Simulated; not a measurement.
GeSiH₅BrO: nudged elastic band

GeSiH₅BrO, computed with RKS PBE0/def2-SVP.

One setting was made poor on purpose. It belongs to a series of runs on one base structure; here: band between the two ends.

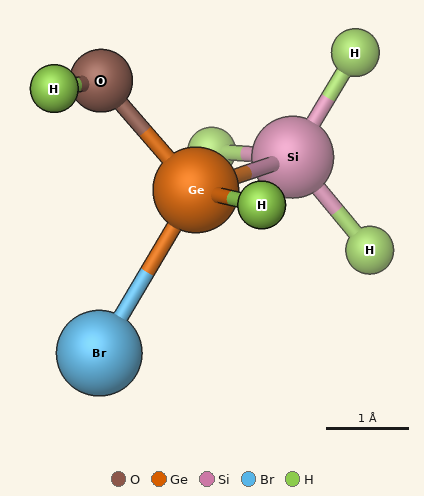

*The structure as given in the input (ball-and-stick view, seen at a tilt). Sticks mark near contacts.*

Bond lengths as drawn: Br–Ge 2.33 Å, Ge–H 1.54 Å, Ge–O 1.78 Å, Ge–Si 2.38 Å, H–O 0.96 Å and H–Si 1.49 Å.

## Input file
```yaml
crystal:
  periodic: [false, false, false]
  atoms:
    - { symbol: O, position_ang: [0.309321, 0.973052, -1.750246] }
    - { symbol: Ge, position_ang: [-0.483212, 0.680872, -0.187418] }
    - { symbol: Si, position_ang: [0.75476, -1.040679, 0.891915] }
    - { symbol: Br, position_ang: [-2.635762, -0.129102, -0.571456] }
    - { symbol: H, position_ang: [-0.15031, 1.623108, -2.294684] }
    - { symbol: H, position_ang: [-0.694066, 2.017258, 0.555162] }
    - { symbol: H, position_ang: [2.150849, -0.578451, 1.150077] }
    - { symbol: H, position_ang: [0.757825, -2.238194, 0.00462] }
    - { symbol: H, position_ang: [0.078994, -1.354164, 2.18483] }
basis:
  gaussian: { orbitals: def2-SVP }
hamiltonian:
  xc: pbe0
neb:
  order_check: false
  images: 7
  f_tol: 0.03
  max_iterations: 50
  initial_path: linear
  final_atoms:
    - { symbol: O, position_ang: [0.13230502, 1.45099845, -1.1309326] }
    - { symbol: Ge, position_ang: [-0.7429591, 0.99800274, 0.86879674] }
    - { symbol: Si, position_ang: [0.69529181, -1.01311073, 0.91806028] }
    - { symbol: Br, position_ang: [-2.47070744, -0.19395103, -0.36725744] }
    - { symbol: H, position_ang: [-0.31564917, 0.7822228, -1.67855243] }
    - { symbol: H, position_ang: [-0.20708815, 2.30153999, -1.44319664] }
    - { symbol: H, position_ang: [2.06505835, -0.71988312, 1.45741719] }
    - { symbol: H, position_ang: [0.86149426, -1.60789211, -0.449106] }
    - { symbol: H, position_ang: [0.07065341, -2.04422697, 1.8075709] }
```

Hardware: 2 threads of Arm Neoverse V1, 24 GiB of memory available, shared host.

Launched with:
```bash
dft run input.yaml --threads 2 --pin off --max-ram 3072MiB --backend cpu --events-out ev --progress --plain --runs-dir out
```

## Log
```
Engine: dft, aarch64-unknown-linux-gnu
Functional definition: PBE0
  parameter a = 0.25
  parameter kappa = 0.804
  parameter beta = 0.06672455060314922
  exchange = (1 - a)*pbe_x(kappa = kappa, mu = beta*pi^2/3) + a*exact_x
  correlation = pbe_c(beta = beta)
1250 factors; integrals over basis functions are off by at most 2.2e-4 eV
mean field evaluation 1: about -136527.8721 eV, gradient 4.9e1 eV
mean field evaluation 2: about -136514.9366 eV, gradient 9.4e1 eV
mean field evaluation 4: about -136531.9213 eV, gradient 4.0e0 eV
mean field evaluation 8: about -136531.9554 eV, gradient 1.6e-1 eV
mean field evaluation 16: about -136531.9555 eV, gradient 4.6e-6 eV
mean field -136531.95548794 eV, -5017.4568194986 hartree, gradient 4.6e-6 eV, S^2 0.000000; 0 other end points of the search recorded, 0 dependent functions left out
the calculation of the forces begins
reference -136531.95551601 eV, -5017.4568205301 hartree; 47, 47 occupied and 74, 74 virtual orbitals, 1250 factors
1252 factors; integrals over basis functions are off by at most 8.8e-4 eV
mean field evaluation 32: about -136531.2772 eV, gradient 2.1e-5 eV
mean field -136531.27719371 eV, -5017.4318926452 hartree, gradient 2.1e-5 eV, S^2 0.000000; 0 other end points of the search recorded, 0 dependent functions left out
[... from here on the field's lines of each further geometry are left out, up to the last ...]
NEB iter   1: max|band force component| = 2.632e1 eV/Å  barrier→ = 5.8925 eV  barrier← = 5.2142 eV  Δτ_max = 0.2000 Å  (237 SCF iters)
NEB iter   2: max|band force component| = 1.777e0 eV/Å  barrier→ = 2.3873 eV  barrier← = 1.7090 eV  Δτ_max = 0.1381 Å  (205 SCF iters)
NEB iter   3: max|band force component| = 1.006e0 eV/Å  barrier→ = 2.2793 eV  barrier← = 1.6011 eV  Δτ_max = 0.1053 Å  (204 SCF iters)
NEB iter   4: max|band force component| = 9.044e-1 eV/Å  barrier→ = 2.3653 eV  barrier← = 1.6870 eV  Δτ_max = 0.0369 Å  (189 SCF iters)
NEB iter   5: max|band force component| = 6.231e-1 eV/Å  barrier→ = 2.3641 eV  barrier← = 1.6858 eV  Δτ_max = 0.1339 Å  (179 SCF iters)
NEB iter   6: max|band force component| = 1.813e0 eV/Å  barrier→ = 2.3807 eV  barrier← = 1.7024 eV  Δτ_max = 0.0516 Å  (195 SCF iters)
NEB iter   7: max|band force component| = 4.124e-1 eV/Å  barrier→ = 2.3800 eV  barrier← = 1.7017 eV  CI = image 4  Δτ_max = 0.0470 Å  (179 SCF iters)
NEB iter   8: max|band force component| = 7.100e-2 eV/Å  barrier→ = 2.3834 eV  barrier← = 1.7051 eV  CI = image 4  Δτ_max = 0.0116 Å  (180 SCF iters)
NEB iter   9: max|band force component| = 5.813e-2 eV/Å  barrier→ = 2.3830 eV  barrier← = 1.7047 eV  CI = image 4  Δτ_max = 0.0161 Å  (168 SCF iters)
NEB iter  10: max|band force component| = 3.750e-2 eV/Å  barrier→ = 2.3828 eV  barrier← = 1.7045 eV  CI = image 4  Δτ_max = 0.0071 Å  (174 SCF iters)
the calculation of the forces begins
reference -136531.26576882 eV, -5017.4314727882 hartree; 47, 47 occupied and 74, 74 virtual orbitals, 1252 factors
1250 factors; integrals over basis functions are off by at most 9.2e-4 eV
mean field evaluation 672: about -136529.5728 eV, gradient 1.2e-3 eV
mean field -136529.57279004 eV, -5017.3692569658 hartree, gradient 1.3e-5 eV, S^2 0.000000; 1 other end points of the search recorded, 0 dependent functions left out
the calculation of the forces begins
reference -136529.57281735 eV, -5017.3692579692 hartree; 47, 47 occupied and 74, 74 virtual orbitals, 1250 factors
NEB iter  11: max|band force component| = 1.339e-2 eV/Å  barrier→ = 2.3827 eV  barrier← = 1.7044 eV  CI = image 4  Δτ_max = 0.0000 Å  (349 SCF iters)
```

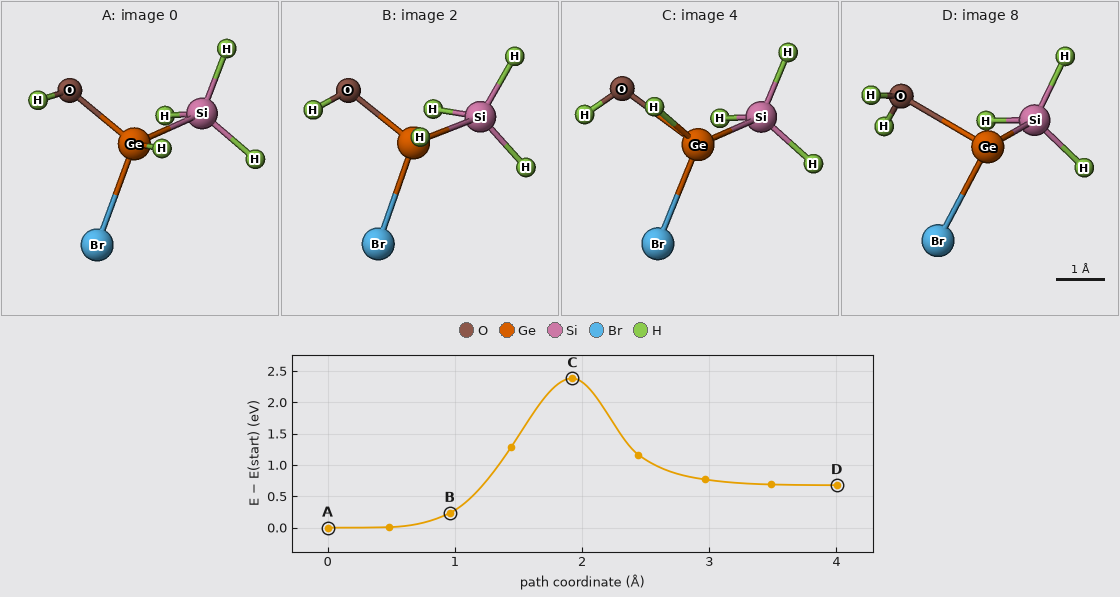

*Images of the last band (counted from 0; ball-and-stick, seen at a tilt) above the energy along the path; the line is a cubic interpolation that uses the forces.*

The highest image is number 4, 2.383 eV above the start and 1.704 eV above the end (the climbing image); the end lies 0.678 eV above the start. The path is 4.00 Å long. The band converged in 11 iterations.

```
Total energy: -136529.57281735 eV, -5017.3692579692 hartree
Atom 0 at     0.189688     1.463578    -1.379583 Å, force    -0.013376     0.001908     0.004951 eV/Å
Atom 1 at    -0.567862     0.770781     0.342209 Å, force     0.009312     0.009976    -0.007114 eV/Å
Atom 2 at     0.771691    -1.168389     0.844080 Å, force     0.001096     0.001586     0.001763 eV/Å
Atom 3 at    -2.608339    -0.175979    -0.329620 Å, force     0.000845    -0.002934     0.000044 eV/Å
Atom 4 at    -0.514476     1.490760    -2.047175 Å, force     0.009838     0.000442     0.008389 eV/Å
Atom 5 at    -0.292521     2.240140    -0.278251 Å, force    -0.002602    -0.008675    -0.005252 eV/Å
Atom 6 at     2.148960    -0.735556     1.227798 Å, force    -0.000356     0.000273    -0.001023 eV/Å
Atom 7 at     0.820761    -2.027319    -0.375801 Å, force    -0.002247    -0.002204    -0.003957 eV/Å
Atom 8 at     0.140497    -1.904317     1.979142 Å, force    -0.002512    -0.000373     0.002198 eV/Å
Dipole moment:     0.144882     0.064909     0.039200 e Å
this run last wrote the band of iteration 11 to [file]
```

## The last band as extended XYZ (Å, eV, eV/Å)
```
9
Properties=species:S:1:pos:R:3:forces:R:3 image=0 energy=-136531.95549
O     0.3093    0.9731   -1.7502   -0.0004  -0.0014   0.0028
Ge   -0.4832    0.6809   -0.1874   -0.0016   0.0086  -0.0096
Si    0.7548   -1.0407    0.8919    0.0014   0.0004  -0.0014
Br   -2.6358   -0.1291   -0.5715   -0.0003  -0.0021   0.0012
H    -0.1503    1.6231   -2.2947    0.0005  -0.0031   0.0050
H    -0.6941    2.0173    0.5552    0.0010  -0.0024   0.0013
H     2.1508   -0.5785    1.1501   -0.0005  -0.0018   0.0006
H     0.7578   -2.2382    0.0046    0.0000   0.0010   0.0001
H     0.0790   -1.3542    2.1848   -0.0001   0.0006   0.0000
9
Properties=species:S:1:pos:R:3:forces:R:3 image=1 energy=-136531.94704
O     0.2566    0.9295   -1.7607   -0.0075  -0.0110  -0.0162
Ge   -0.4603    0.7220   -0.1485   -0.0022  -0.0076  -0.0129
Si    0.7696   -1.0403    0.8776    0.0028  -0.0002  -0.0071
Br   -2.6441   -0.0582   -0.4014   -0.0112   0.0117  -0.0007
H    -0.2522    1.5275   -2.3206    0.0188   0.0156  -0.0139
H    -0.6026    2.1016    0.5272   -0.0063  -0.0305   0.0476
H     2.1160   -0.5720    1.3214    0.0009   0.0119  -0.0092
H     0.9053   -2.1019   -0.1599    0.0086  -0.0186   0.0123
H     0.0002   -1.5545    2.0476   -0.0041   0.0287   0.0001
9
Properties=species:S:1:pos:R:3:forces:R:3 image=2 energy=-136531.72058
O     0.2735    1.0277   -1.6573    0.0165  -0.4515  -0.3401
Ge   -0.4501    0.7831   -0.0512    0.1374  -0.0067  -0.3262
Si    0.7635   -1.0635    0.8950    0.0200   0.0965  -0.0351
Br   -2.5839   -0.1305   -0.3612    0.0083   0.1331   0.0773
H    -0.3876    1.4608   -2.2103    0.1422   0.0649  -0.1804
H    -0.5610    2.2766    0.2914   -0.2947  -0.0776   0.8084
H     2.1302   -0.6600    1.3329    0.0305   0.0268   0.0114
H     0.8503   -1.9905   -0.2727    0.0061   0.0333   0.0233
H     0.0535   -1.7499    2.0163   -0.0663   0.1811  -0.0384
9
Properties=species:S:1:pos:R:3:forces:R:3 image=3 energy=-136530.67151
O     0.2472    1.2376   -1.5061    0.2876  -1.3587  -0.7292
Ge   -0.5026    0.7899    0.1060    0.4970   0.1156  -1.3994
Si    0.7642   -1.1221    0.8811    0.0045   0.1920   0.0449
Br   -2.5954   -0.1686   -0.3490    0.0370   0.1909   0.1689
H    -0.4750    1.4652   -2.1029    0.0705   0.0419  -0.1675
H    -0.4251    2.3125   -0.0050   -0.8081   0.5208   2.0405
H     2.1366   -0.7011    1.2803    0.0372   0.0194   0.0211
H     0.8312   -2.0053   -0.3257   -0.0630   0.1398   0.0414
H     0.1072   -1.8543    2.0042   -0.0628   0.1383  -0.0207
9
Properties=species:S:1:pos:R:3:forces:R:3 image=4 energy=-136529.57279
O     0.1897    1.4636   -1.3796   -0.0134   0.0019   0.0050
Ge   -0.5679    0.7708    0.3422    0.0093   0.0100  -0.0071
Si    0.7717   -1.1684    0.8441    0.0011   0.0016   0.0018
Br   -2.6083   -0.1760   -0.3296    0.0008  -0.0029   0.0000
H    -0.5145    1.4908   -2.0472    0.0098   0.0004   0.0084
H    -0.2925    2.2401   -0.2783   -0.0026  -0.0087  -0.0053
H     2.1490   -0.7356    1.2278   -0.0004   0.0003  -0.0010
H     0.8208   -2.0273   -0.3758   -0.0022  -0.0022  -0.0040
H     0.1405   -1.9043    1.9791   -0.0025  -0.0004   0.0022
9
Properties=species:S:1:pos:R:3:forces:R:3 image=5 energy=-136530.79129
O     0.1392    1.5777   -1.2831   -0.1309   0.4040   0.3552
Ge   -0.6388    0.7563    0.6163   -0.2793  -0.0675   0.8661
Si    0.7670   -1.2012    0.8179   -0.0240  -0.0958  -0.0582
Br   -2.6098   -0.1913   -0.3170    0.0222  -0.1488  -0.1377
H    -0.5372    1.5007   -1.9788    0.0020   0.0492   0.2100
H    -0.1717    2.2857   -0.6554    0.3235   0.1448  -1.1866
H     2.1567   -0.7678    1.1822   -0.0279  -0.0451  -0.0221
H     0.8039   -2.0778   -0.3868    0.0481  -0.1274  -0.0254
H     0.1791   -1.9286    1.9875    0.0663  -0.1134  -0.0013
9
Properties=species:S:1:pos:R:3:forces:R:3 image=6 energy=-136531.18485
O     0.0847    1.5515   -1.1921   -0.0297   0.0086   0.0964
Ge   -0.6771    0.8207    0.7863   -0.0415   0.0280   0.1219
Si    0.7413   -1.1870    0.8298   -0.0181   0.0037  -0.0013
Br   -2.5578   -0.1889   -0.3334    0.0408  -0.0232  -0.0561
H    -0.5700    1.3076   -1.8677   -0.0109  -0.1045   0.0929
H    -0.0674    2.4891   -1.0176    0.0566   0.1514  -0.2130
H     2.1594   -0.7983    1.1367   -0.0083  -0.0198  -0.0120
H     0.7409   -2.0804   -0.3710   -0.0167   0.0133  -0.0143
H     0.2344   -1.9605    2.0117    0.0278  -0.0574  -0.0145
9
Properties=species:S:1:pos:R:3:forces:R:3 image=7 energy=-136531.26574
O     0.0947    1.4976   -1.1320   -0.0019  -0.0017   0.0085
Ge   -0.6485    0.9371    0.8980   -0.0011   0.0095   0.0118
Si    0.7231   -1.1186    0.8406   -0.0025   0.0065   0.0009
Br   -2.5041   -0.1064   -0.2812    0.0075   0.0047  -0.0022
H    -0.5415    1.0165   -1.6911    0.0086  -0.0283   0.0214
H    -0.0909    2.4354   -1.2792   -0.0027  -0.0033  -0.0201
H     2.1659   -0.8148    1.1248   -0.0012  -0.0002   0.0019
H     0.6542   -1.8865   -0.4440   -0.0052   0.0224  -0.0113
H     0.2354   -2.0066    1.9470   -0.0015  -0.0097  -0.0109
9
Properties=species:S:1:pos:R:3:forces:R:3 image=8 energy=-136531.27719
O     0.0960    1.4516   -1.1335    0.0008  -0.0006  -0.0040
Ge   -0.5555    1.0388    0.9582   -0.0048   0.0083   0.0004
Si    0.7296   -1.0698    0.8231    0.0028  -0.0029   0.0013
Br   -2.5040   -0.0132   -0.0569    0.0004   0.0013  -0.0006
H    -0.4631    0.8227   -1.6231    0.0011  -0.0005   0.0019
H    -0.2174    2.3276   -1.3990   -0.0021  -0.0014   0.0026
H     2.1731   -0.8807    1.1890    0.0019  -0.0007   0.0006
H     0.6823   -1.6590   -0.5557   -0.0001  -0.0008  -0.0022
H     0.1473   -2.0642    1.7806    0.0000  -0.0027   0.0001
```

## Key numbers

```csv
quantity,value
outcome,converged
"highest image above the start",2.383 eV
"highest image above the end",1.704 eV
wall time,5.4 min (CPU time 10 min)
peak memory,0.34 GiB
```

## Notes

A deliberately poor setting: straight start. Whether the highest image is a saddle point, and of what order, was not checked.
